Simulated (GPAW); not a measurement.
Property calculation, with input and output: BSiH₄O₂

- system: BSiH₄O₂, multiplicity 2, SMILES O[B]O[SiH3]
- method: r2SCAN/plane waves, UKS, dispersion D4, scalar-relativistic datasets (GPAW 26.7.0)

The geometry comes from this level: GFN2-xTB.

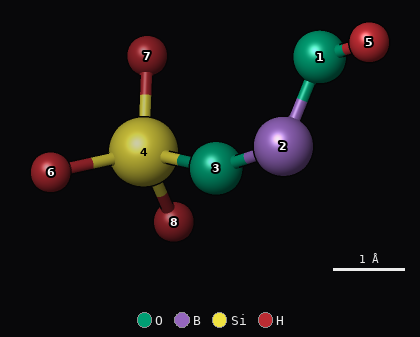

Figure 1. The structure as given in the input (ball-and-stick view, seen at a tilt; atoms are numbered from 1 in the order of the input).

### Input file (BH4O2Si.py)
```python
from ase.calculators.mixing import SumCalculator
from ase.io import read
from dftd4.ase import DFTD4
from gpaw import GPAW, PW

atoms = read("BH4O2Si.xyz")
atoms.center(vacuum=4.5)
atoms.set_initial_magnetic_moments([1 / len(atoms)] * len(atoms))

calc = GPAW(mode=PW(450),
            xc="MGGA_X_R2SCAN+MGGA_C_R2SCAN",
            occupations={"name": "fermi-dirac", "width": 0.0, "fixmagmom": True},
            eigensolver="davidson",
            mixer={"name": "pulay", "beta": 0.1, "nmaxold": 5, "weight": 1.0},
            convergence={"eigenstates": 1e-06},
            maxiter=60,
            symmetry="off",
            txt="-")
atoms.calc = SumCalculator([DFTD4(method="r2SCAN"), calc])

energy = atoms.get_potential_energy()
print(f"Energy                  {energy:.5f} eV")
forces = atoms.get_forces()
print("Forces (eV/Ang)")
for symbol, f in zip(atoms.symbols, forces):
    print(f'{symbol:2} {f[0]:9.4f} {f[1]:9.4f} {f[2]:9.4f}')
print("Moments:", calc.get_magnetic_moments(atoms).round(3))
```

### File BH4O2Si.xyz
```
8

O      1.360790     1.153290    -1.250070
B      1.535600     0.290030    -0.210600
O      0.489340    -0.254720     0.383210
Si    -1.078230    -0.595340     0.624160
H      2.125220     1.526000    -1.683920
H     -1.316900    -0.164670     2.000950
H     -1.970000     0.091780    -0.311360
H     -1.145810    -2.046380     0.447620
```

Machine: 1 thread of Arm Neoverse V2, 24 GiB of memory available, shared host.

Launch command:
```bash
python3 -u BH4O2Si.py | tee BH4O2Si.out
```

### Output
```
__  _  _
 | _ |_)|_||  |
 |__||  | ||/\| - 26.7.0

units:  Angstrom and eV
cores:  1
OpenMP: False

Versions:
  Python: 3.12.14
  ASE:    3.29.0
  Numpy:  2.5.5
  Scipy:  1.18.1
  Libxc:  7.0.0

        _gpaw.cpython-312-aarch64-linux-gnu.so

Input parameters:
  mode=PW(ecut=450.00000000000006),
  convergence={'eigenstates': 1e-06},
  eigensolver=Davidson(niter=2),
  maxiter=60,
  mixer=Pulay(name='pulay', nmaxold=5, beta=0.1, weight=1.0, sigma=0.015, g_ss=None),
  occupations=Occupations(name='fermi-dirac', width=0.0, fixmagmom=True),
  symmetry=Symmetry(point_group=False, time_reversal=False),
  xc=XC(name='MGGA_X_R2SCAN+MGGA_C_R2SCAN')

Diagonalizing LCAO Hamiltonian
Converting LCAO to pw mode
         .-------------------------------.
        /|                               |
       / |                               |
      /  |                               |
     /   |                               |
    /    |                               |
   /     |                               |
  /      |                               |
 *       |                               |
 |       |                               |
 |       |        H                      |
 |       |                               |
 |       |      H Si  O  B               |
 |       |       H       O H             |
 |       |                               |
 |       |                               |
 |       .-------------------------------.
 |      /                               /
 |     /                               /
 |    /                               /
 |   /                               /
 |  /                               /
 | /                               /
 |/                               /
 *-------------------------------*

Atoms  # Å, Bohr magnetons
|   | symbol |        x |        y |        z |    initial magnetic moments |
|---|--------|----------|----------|----------|-----------------------------|
| 0 |      O | 7.830790 | 7.699670 | 4.933850 | ( 0.0000,  0.0000,  0.1250) |
| 1 |      B | 8.005600 | 6.836410 | 5.973320 | ( 0.0000,  0.0000,  0.1250) |
| 2 |      O | 6.959340 | 6.291660 | 6.567130 | ( 0.0000,  0.0000,  0.1250) |
| 3 |     Si | 5.391770 | 5.951040 | 6.808080 | ( 0.0000,  0.0000,  0.1250) |
| 4 |      H | 8.595220 | 8.072380 | 4.500000 | ( 0.0000,  0.0000,  0.1250) |
| 5 |      H | 5.153100 | 6.381710 | 8.184870 | ( 0.0000,  0.0000,  0.1250) |
| 6 |      H | 4.500000 | 6.638160 | 5.872560 | ( 0.0000,  0.0000,  0.1250) |
| 7 |      H | 5.324190 | 4.500000 | 6.631540 | ( 0.0000,  0.0000,  0.1250) |

Unit cell  # Å
| periodic |         x |         y |         z |   lengths |    angles |
|----------|-----------|-----------|-----------|-----------|-----------|
|       no | 13.095220 |  0.000000 |  0.000000 | 13.095220 | 90.000000 |
|       no |  0.000000 | 12.572380 |  0.000000 | 12.572380 | 90.000000 |
|       no |  0.000000 |  0.000000 | 12.684870 | 12.684870 | 90.000000 |

Number of symmetries: 1
Symmetry operations  # r_c * U_cc + t_c -> r_c
|   | kind |            matrix            |
|---|------|------------------------------|
| 0 |  E   |  1, 0, 0,  0, 1, 0,  0, 0, 1 |

BZ-sampling:
  Number of BZ points: 1
  Number of IBZ points: 1

  Monkhorst-Pack size: [1, 1, 1]
  Monkhorst-Pack shift: [0, 0, 0]

K-points  # in reciprocal-cell coordinates
|   |                                coordinates |     weight |
|---|--------------------------------------------|------------|
| 0 | (  0.00000000,   0.00000000,   0.00000000) | 1.00000000 |

Plane wave coefficients: 22625
Cutoff: 450.00000000000006 eV

Spin-components: 2 (collinear spins)
Bands:           19
Projectors:      32
Spin-degeneracy: 1
Datatype:        float64

  Storage: CPU
  Wave functions: 13_756_000 bytes (13_756_000 per core)
  Projectors: 12_670_000 bytes (12_670_000 per core)

Parallelization:
  kpt:    1
  domain: 1
  band:   1

Density:
  Valence electrons: 23.0
  Components: 2
  Grid points: [70 63 63]
  Charge: 0.0  # |e|

Potential:
  Grid points: [70 63 63]

species:
  O:
    name:    Oxygen
    Z:       8.0
    valence: 6
    core:    2
    charge:  0.0  # [|e|]
    file:    O.PBE.gz
    compensation charges:
      type: gauss
      rc: 0.21  # [Å]
      lmax: 2
    cutoffs:
      filter: 1.17  # [Å]
      core: 0.83  # [Å]
    projectors
    | kind |    occ | energy [eV] | rcut [Å] |
    |------|--------|-------------|----------|
    |   2s |  2.000 |     -23.961 |    0.688 |
    |   2p |  4.000 |      -9.029 |    0.598 |
    |    s |        |       3.251 |    0.688 |
    |    p |        |      18.182 |    0.598 |
    |    d |        |       0.000 |    0.619 |

    Using partial waves for O as LCAO basis

  B:
    name:    Boron
    Z:       5.0
    valence: 3
    core:    2
    charge:  0.0  # [|e|]
    file:    B.PBE.gz
    compensation charges:
      type: gauss
      rc: 0.20  # [Å]
      lmax: 2
    cutoffs:
      filter: 1.14  # [Å]
      core: 1.38  # [Å]
    projectors
    | kind |    occ | energy [eV] | rcut [Å] |
    |------|--------|-------------|----------|
    |   2s |  2.000 |      -9.443 |    0.635 |
    |   2p |  1.000 |      -3.606 |    0.635 |
    |    s |        |      17.768 |    0.635 |
    |    p |        |      23.605 |    0.635 |
    |    d |        |       0.000 |    0.635 |

    Using partial waves for B as LCAO basis

  Si:
    name:    Silicon
    Z:       14.0
    valence: 4
    core:    10
    charge:  0.0  # [|e|]
    file:    Si.PBE.gz
    compensation charges:
      type: gauss
      rc: 0.33  # [Å]
      lmax: 2
    cutoffs:
      filter: 1.86  # [Å]
      core: 2.06  # [Å]
    projectors
    | kind |    occ | energy [eV] | rcut [Å] |
    |------|--------|-------------|----------|
    |   3s |  2.000 |     -10.812 |    1.058 |
    |   3p |  2.000 |      -4.081 |    1.058 |
    |    s |        |      16.399 |    1.058 |
    |    p |        |      23.130 |    1.058 |
    |    d |        |       0.000 |    1.058 |

    Using partial waves for Si as LCAO basis

  H:
    name:    Hydrogen
    Z:       1.0
    valence: 1
    core:    0
    charge:  0.0  # [|e|]
    file:    H.PBE.gz
    compensation charges:
      type: gauss
      rc: 0.15  # [Å]
      lmax: 2
    cutoffs:
      filter: 0.85  # [Å]
      core: 0.53  # [Å]
    projectors
    | kind |    occ | energy [eV] | rcut [Å] |
    |------|--------|-------------|----------|
    |   1s |  1.000 |      -6.494 |    0.476 |
    |    s |        |      20.717 |    0.476 |
    |    p |        |       0.000 |    0.476 |

    Using partial waves for H as LCAO basis

Reference energy: -12687.499069  # eV

eigensolver:
  Davidson
  Converge bands: occupied
  niter=2

density mixing:
  Pulay-Mixer
  Linear mixing parameters: 0.1
  Old densities: 5
  No metric

occupation numbers:
  Fixed magnetic moment: 1.000
  # Zero width

poisson solver:
  ecut: 3600.0000000000005  # eV

xc functional:
  name: MGGA_X_R2SCAN+MGGA_C_R2SCAN with 2 nearest neighbor stencil

Initialization done in: 3.504 s

convergence criteria:
- Maximum integral of absolute [eigenst]ate change: 1e-06 eV^2 / valence electron
- Maximum [total energy] change in last 3 cyles: 0.0005 eV / valence electron
- Maximum integral of absolute [dens]ity change: 0.0001 electrons / valence electron
maximum number of iterations: 60

SCF iterations
|iter     |     time |      energy | eigst |  dens |  magmom |
|---------|----------|-------------|-------|-------|---------|
|iter:   1| 00:00:07 |  -55.167323 | +0.30 |       |  +0.9965|
|iter:   2| 00:00:13 |  -46.119704 | -1.06 | -0.55 |  +0.9968|
|iter:   3| 00:00:19 |  -45.050127 | -0.92 | -0.62 |  +0.9981|
|iter:   4| 00:00:26 |  -45.047375 | -2.15 | -0.91 |  +0.9985|
|iter:   5| 00:00:32 |  -45.266566 | -1.77 | -1.03 |  +0.9999|
|iter:   6| 00:00:38 |  -45.280831 | -2.12 | -1.66 |  +0.9999|
|iter:   7| 00:00:44 |  -45.261812 | -2.61 | -1.66 |  +1.0000|
|iter:   8| 00:00:51 |  -45.260656 | -3.55 | -2.07 |  +1.0000|
|iter:   9| 00:00:57 |  -45.261806c| -3.62 | -2.20 |  +1.0000|
|iter:  10| 00:01:03 |  -45.261294c| -4.14 | -2.62 |  +1.0000|
|iter:  11| 00:01:10 |  -45.261282c| -5.43 | -2.90 |  +1.0000|
|iter:  12| 00:01:16 |  -45.261333c| -5.23 | -2.95 |  +1.0000|
|iter:  13| 00:01:22 |  -45.261335c| -5.44 | -3.06 |  +1.0000|
|iter:  14| 00:01:28 |  -45.261333c| -6.14c| -3.20 |  +1.0000|
|iter:  15| 00:01:35 |  -45.261338c| -5.99 | -3.26 |  +1.0000|
|iter:  16| 00:01:41 |  -45.261339c| -5.89 | -3.31 |  +1.0000|
|iter:  17| 00:01:47 |  -45.261339c| -6.48c| -3.42 |  +1.0000|
|iter:  18| 00:01:54 |  -45.261340c| -6.84c| -3.49 |  +1.0000|
|iter:  19| 00:02:00 |  -45.261344c| -6.32c| -3.57 |  +1.0000|
|iter:  20| 00:02:06 |  -45.261346c| -6.61c| -3.77 |  +1.0000|
|iter:  21| 00:02:12 |  -45.261346c| -7.16c| -3.94 |  +1.0000|
|iter:  22| 00:02:18 |  -45.261347c| -7.00c| -4.00c|  +1.0000|

Converged in 22 steps
SCF loop duration: 135.065 s (6.139 s/step)
Energy contributions relative to reference atoms: (reference = -12687.499069)

Energy contributions:
  Kinetic:          35.025070
  Coulomb:         -33.776073
  Zero:             -0.181798
  External:          0.000000
  Xc:              -46.328545
  Entropy:           0.000000
  Spinorbit:         0.000000
  ----------------------------
  Free energy:     -45.261347
  Extrapolated:    -45.261347

dipole moment: (-0.004244, 0.100185, -0.137265)  # |e|*Ang

Total magnetic moment: (0.000000, 0.000000, 0.999999)

Local magnetic moments
|        x |        y |         z |
|----------|----------|-----------|
| 0.000000 | 0.000000 |  0.049272 |  # O    0
| 0.000000 | 0.000000 |  0.154699 |  # B    1
| 0.000000 | 0.000000 |  0.029606 |  # O    2
| 0.000000 | 0.000000 |  0.014259 |  # Si   3
| 0.000000 | 0.000000 |  0.000990 |  # H    4
| 0.000000 | 0.000000 | -0.000507 |  # H    5
| 0.000000 | 0.000000 |  0.001712 |  # H    6
| 0.000000 | 0.000000 | -0.000518 |  # H    7

Fermi levels: -0.857, -3.064
Eigenvalues  # (at kpt = [0.000, 0.000, 0.000])
| band index |      eig [eV] | occ [0-1] |      eig [eV] | occ [0-1] |
|------------|---------------|-----------|---------------|-----------|
|          0 |       -27.489 |     1.000 |       -27.359 |     1.000 |
|        ... |               |           |               |           |
|          4 |       -11.783 |     1.000 |       -11.708 |     1.000 |
|          5 |       -10.593 |     1.000 |       -10.511 |     1.000 |
|          6 |       -10.584 |     1.000 |       -10.087 |     1.000 |
|          7 |        -9.702 |     1.000 |        -9.553 |     1.000 |
|          8 |        -8.968 |     1.000 |        -8.921 |     1.000 |
|          9 |        -8.083 |     1.000 |        -7.979 |     1.000 |
|         10 |        -7.811 |     1.000 |        -7.807 |     1.000 |
|         11 |        -4.606 |     1.000 |        -1.521 |     0.000 |
|         12 |        -0.193 |     0.000 |         0.051 |     0.000 |
|         13 |        -0.166 |     0.000 |         0.108 |     0.000 |
|         14 |        -0.007 |     0.000 |         0.655 |     0.000 |
|         15 |         0.534 |     0.000 |         0.777 |     0.000 |
|         16 |         0.805 |     0.000 |         0.838 |     0.000 |
|         17 |         0.889 |     0.000 |         0.919 |     0.000 |
|         18 |         0.997 |     0.000 |         1.064 |     0.000 |

Gap: 1.329 eV
Transition (v -> c):
  (s=1, k=0, n=11, [0.00, 0.00, 0.00]) -> (s=0, k=0, n=12, [0.00, 0.00, 0.00])
No difference between direct/indirect transitions
vacuum-level: 0.234  # V
Energy                  -45.29396 eV

Forces  # eV/Ang
|        x |        y |        z |
|----------|----------|----------|
| -0.54327 | -0.15727 |  0.28826 |  # O    0
|  0.27177 |  0.51476 | -0.63105 |  # B    1
|  0.82592 |  0.02583 |  0.36926 |  # O    2
| -0.22456 | -0.19779 |  0.16970 |  # Si   3
|  0.59685 |  0.06246 | -0.02862 |  # H    4
| -0.35124 | -0.00806 |  0.31909 |  # H    5
| -0.22699 |  0.16568 | -0.21687 |  # H    6
| -0.32314 | -0.32863 |  0.05267 |  # H    7

Force computation time: 0.896  # s
Forces (eV/Ang)
O    -0.5447   -0.1583    0.2894
B     0.2713    0.5146   -0.6309
O     0.8254    0.0259    0.3691
Si   -0.2228   -0.1970    0.1689
H     0.5967    0.0623   -0.0285
H    -0.3510   -0.0078    0.3190
H    -0.2267    0.1659   -0.2172
H    -0.3228   -0.3286    0.0525
Moments: [ 0.049  0.155  0.03   0.014  0.001 -0.001  0.002 -0.001]
```

### Summary

| quantity | value |
| --- | --- |
| outcome | converged |
| energy relative to the program's reference atoms | −45.2940 eV |
| dispersion energy | −0.001199 hartree |
| largest force | 0.905 eV/Å |
| dipole moment | 0.82 D |
| wall time | 2.3 min |
| peak memory | 0.92 GiB |
